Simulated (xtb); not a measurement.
# Frequency calculation, with input and output: C$_{4}$H$_{10}$O$_{2}$ (part 1 of 2)

System: C$_{4}$H$_{10}$O$_{2}$, SMILES COC(C)OC.
Method: GFN2-xTB (xtb 6.7.1 later snapshot).

The geometry was optimised with GFN2-xTB.

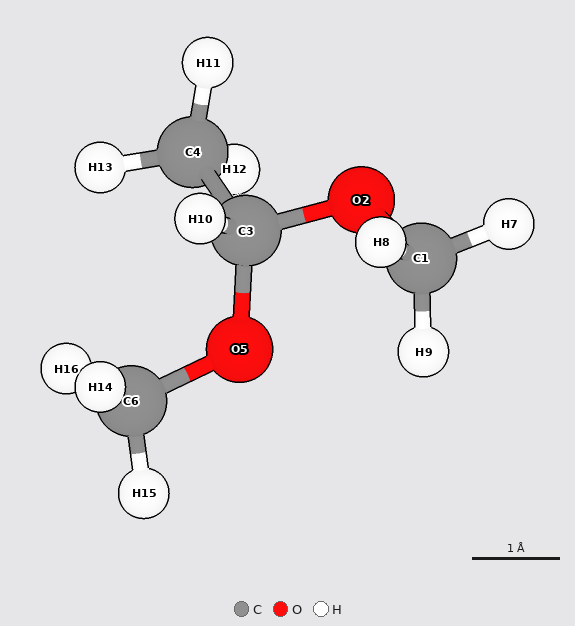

Figure 1. The structure as given in the input (ball-and-stick view, seen at a tilt; atoms are numbered from 1 in the order of the input). Bond lengths as drawn: C–C 1.53 Å, C–H 1.09 to 1.12 Å and C–O 1.39 to 1.41 Å.

Input file (input.xyz)
```
16

C     -1.26542400    -1.41212500     1.29836400
O     -0.36434900    -1.47414900     0.21311100
C      0.31022100    -0.28725200    -0.04386500
C      1.31883800    -0.56980400    -1.15478700
O     -0.63579300     0.70136800    -0.40305900
C     -0.17268400     2.02287900    -0.32818000
H     -1.69018200    -2.40866500     1.39366300
H     -0.74102000    -1.14266600     2.22381200
H     -2.05974400    -0.68573400     1.11036900
H      0.84109300     0.05845800     0.87436300
H      1.95008900    -1.40018700    -0.85515000
H      0.77801700    -0.83982200    -2.05691000
H      1.93539700     0.30394000    -1.34393200
H      0.26058500     2.23664500     0.65763500
H     -1.04178700     2.65821700    -0.48793100
H      0.57675300     2.23889700    -1.09750500
```

File input.inp
```
$chrg 0
$spin 0
$end
```

Run on 1 thread of Arm Neoverse V2, 24 GiB of memory available, shared host.

Run as:
```bash
xtb input.xyz --ptb --input input.inp --hess --raman | tee run.log
```

Output
```
* xtb version 6.7.1
   ID    Z sym.   atoms
    1    6 C      1, 3, 4, 6
    2    8 O      2, 5
    3    1 H      7-16

           -------------------------------------------------
          |                Calculation Setup                |
           -------------------------------------------------

          program call               : xtb input.xyz --ptb --input input.inp --hess --raman
          coordinate file            : input.xyz
          omp threads                :                     1

           -------------------------------------------------
          |                 G F N 2 - x T B                 |
           -------------------------------------------------

      * Hamiltonian:
        H0-scaling (s, p, d)           1.850000    2.230000    2.230000
        zeta-weighting                 0.500000
      * Dispersion:
        s8                             2.700000
        a1                             0.520000
        a2                             5.000000
        s9                             5.000000
      * Repulsion:
        kExp                           1.500000    1.000000
        rExp                           1.000000
      * Coulomb:
        alpha                          2.000000
        third order                    shell-resolved
        anisotropic                    true
        a3                             3.000000
        a5                             4.000000
        cn-shift                       1.200000
        cn-exp                         4.000000
        max-rad                        5.000000

          ...................................................
          :                      SETUP                      :
          :.................................................:
          :  # basis functions                  34          :
          :  # atomic orbitals                  34          :
          :  # shells                           22          :
          :  # electrons                        38          :
          :  max. iterations                   250          :
          :  Hamiltonian                  GFN2-xTB          :
          :  restarted?                      false          :
          :  GBSA solvation                  false          :
          :  PC potential                    false          :
          :  electronic temp.          300.0000000     K    :
          :  accuracy                    1.0000000          :
          :  -> integral cutoff          0.2500000E+02      :
          :  -> integral neglect         0.1000000E-07      :
          :  -> SCF convergence          0.1000000E-05 Eh   :
          :  -> wf. convergence          0.1000000E-03 e    :
          :  Broyden damping             0.4000000          :
          :  net charge                          0          :
          :  unpaired electrons                  0          :
          ...................................................

 iter      E             dE          RMSdq      gap      omega  full diag
   1    -21.9346503 -0.219347E+02  0.438E+00   11.88       0.0  T
   2    -21.9905053 -0.558550E-01  0.225E+00   11.40       1.0  T
   3    -21.9912489 -0.743572E-03  0.958E-01   11.53       1.0  T
   4    -21.9917348 -0.485903E-03  0.153E-01   11.56       1.0  T
   5    -21.9918354 -0.100591E-03  0.780E-02   11.58       1.0  T
   6    -21.9918373 -0.187875E-05  0.723E-03   11.59       3.5  T
   7    -21.9918374 -0.137633E-06  0.399E-03   11.59       6.3  T
   8    -21.9918374 -0.117996E-07  0.111E-03   11.59      22.4  T
   9    -21.9918374 -0.208610E-08  0.258E-04   11.59      96.9  T
  10    -21.9918374 -0.497344E-10  0.121E-04   11.59     206.0  T

   *** convergence criteria satisfied after 10 iterations ***

         #    Occupation            Energy/Eh            Energy/eV
      -------------------------------------------------------------
         1        2.0000           -0.7079519             -19.2644
       ...           ...                  ...                  ...
        13        2.0000           -0.4856868             -13.2162
        14        2.0000           -0.4762029             -12.9581
        15        2.0000           -0.4679544             -12.7337
        16        2.0000           -0.4566885             -12.4271
        17        2.0000           -0.4505583             -12.2603
        18        2.0000           -0.4097089             -11.1487
        19        2.0000           -0.4044340             -11.0052 (HOMO)
        20                          0.0215113               0.5854 (LUMO)
        21                          0.0426291               1.1600
        22                          0.0913713               2.4863
        23                          0.1091832               2.9710
        24                          0.1386450               3.7727
       ...                                ...                  ...
        34                          0.2908695               7.9150
      -------------------------------------------------------------
                  HL-Gap            0.4259453 Eh           11.5906 eV
             Fermi-level           -0.1914614 Eh           -5.2099 eV

 SCC (total)                   0 d,  0 h,  0 min,  0.005 sec
 SCC setup                      ...        0 min,  0.000 sec (  1.220%)
 Dispersion                     ...        0 min,  0.000 sec (  1.150%)
 classical contributions        ...        0 min,  0.000 sec (  0.193%)
 integral evaluation            ...        0 min,  0.001 sec ( 12.018%)
 iterations                     ...        0 min,  0.003 sec ( 55.329%)
 molecular gradient             ...        0 min,  0.001 sec ( 28.315%)
 printout                       ...        0 min,  0.000 sec (  1.549%)

         :::::::::::::::::::::::::::::::::::::::::::::::::::::
         ::                     SUMMARY                     ::
         :::::::::::::::::::::::::::::::::::::::::::::::::::::
         :: total energy             -21.782562502151 Eh    ::
         :: gradient norm              0.000033687242 Eh/a0 ::
         :: HOMO-LUMO gap             11.590562469682 eV    ::
         ::.................................................::
         :: SCC energy               -21.991811757481 Eh    ::
         :: -> isotropic ES            0.038930205449 Eh    ::
         :: -> anisotropic ES          0.001566638173 Eh    ::
         :: -> anisotropic XC          0.001872529556 Eh    ::
         :: -> dispersion             -0.008324192851 Eh    ::
         :: repulsion energy           0.209249255330 Eh    ::
         :: add. restraining           0.000000000000 Eh    ::
         :: total charge               0.000000000000 e     ::
         :::::::::::::::::::::::::::::::::::::::::::::::::::::

           -------------------------------------------------
          |                Numerical Hessian                |
           -------------------------------------------------
step length          :   0.00500
SCC accuracy         :   0.30000
Hessian scale factor :   1.00000
frozen atoms in %    :   0.00000    0
RMS gradient         :   0.00003
estimated CPU  time      0.01 min
Hessian matrix computed using GFN2-xTB.

           -------------------------------------------------
          |                      P T B                      |
           -------------------------------------------------

                              @@@ @

Calculating vibrational intensities using PTB ...
estimated CPU  time      0.09 min
... done.

writing file <hessian>, containing the non-mass-weighted Hessian matrix in atomic units (Eₕ/Bohr²).

 projected vibrational frequencies (cm⁻¹)
eigval :       -0.00    -0.00    -0.00     0.00     0.00     0.00
eigval :       56.47   114.26   156.84   180.03   191.77   268.38
eigval :      302.29   393.07   512.42   526.91   860.94   911.22
eigval :     1051.62  1064.52  1088.13  1107.27  1126.66  1131.50
eigval :     1136.60  1173.99  1199.45  1319.75  1341.18  1382.29
eigval :     1393.54  1406.35  1461.19  1463.06  1472.34  1475.38
eigval :     1484.46  1490.39  2690.68  2892.89  2901.92  2924.36
eigval :     2962.03  3022.84  3030.84  3047.67  3059.62  3060.75
           -------------------------------------------------
          |                Property Printout                |
           -------------------------------------------------

    * Orbital Energies and Occupations

         #    Occupation            Energy/Eh            Energy/eV
      -------------------------------------------------------------
         1        2.0000           -0.7079520             -19.2644
       ...           ...                  ...                  ...
         7        2.0000           -0.5716883             -15.5564
         8        2.0000           -0.5637579             -15.3406
         9        2.0000           -0.5446892             -14.8217
        10        2.0000           -0.5280034             -14.3677
        11        2.0000           -0.5123134             -13.9408
        12        2.0000           -0.5076095             -13.8128
        13        2.0000           -0.4856870             -13.2162
        14        2.0000           -0.4762034             -12.9582
        15        2.0000           -0.4679545             -12.7337
        16        2.0000           -0.4566885             -12.4271
        17        2.0000           -0.4505583             -12.2603
        18        2.0000           -0.4097089             -11.1487
        19        2.0000           -0.4044338             -11.0052 (HOMO)
        20                          0.0215113               0.5854 (LUMO)
        21                          0.0426291               1.1600
        22                          0.0913714               2.4863
        23                          0.1091833               2.9710
        24                          0.1386450               3.7727
        25                          0.1459116               3.9705
        26                          0.1533551               4.1730
        27                          0.1679023               4.5689
        28                          0.1707875               4.6474
        29                          0.2008824               5.4663
        30                          0.2080071               5.6602
       ...                                ...                  ...
        34                          0.2908694               7.9150
      -------------------------------------------------------------
                  HL-Gap            0.4259451 Eh           11.5906 eV
             Fermi-level           -0.1914612 Eh           -5.2099 eV
```

The xtb run behind this (16 atoms in its input) needed 5.8 s of wall time on one thread of Arm Neoverse V2. The machine was shared, so the time is rough.
